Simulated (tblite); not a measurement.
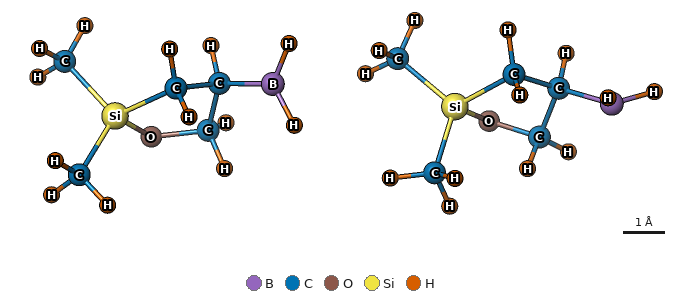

Two geometries of C$_{5}$H$_{13}$BOSi, drawn at one scale. One is the start of a relaxation, the other its converged end. A ball-and-stick model, seen from a free direction.

The calculation used GFN2-xTB geometry optimisation, gas phase in tblite 0.8.0. 

Which one is relaxed?

The left one is the relaxed one. Over 227 geometry steps the energy falls by 127.3 kJ/mol. The atom that moves furthest after the best rigid fit is an H atom (1.59 Å). By element the largest moves are H 1.59 Å, B 0.48 Å, O 0.47 Å, C 0.43 Å, Si 0.24 Å. Some distances before and after: O–Si 1.740 → 1.641 Å, B–C 1.613 → 1.561 Å, C–Si 1.852 → 1.901 Å, C–H 1.128 → 1.095 Å. Bond angles that change, for instance: C–O–Si 97.2° → 113.9°, B–C–C 110.5° → 119.0°, H–C–H 113.4° → 107.4°. Among other motions, torsion angles change about C–Si by about 60°, C–O by about 35°, O–Si by about 35°.

Cost: the GFN2-xTB geometry optimisation behind this (21 atoms in its input) needed 2 s (wall time) on one thread of Arm Neoverse V1, with a peak memory of 0.18 GiB. The host was shared with other jobs.
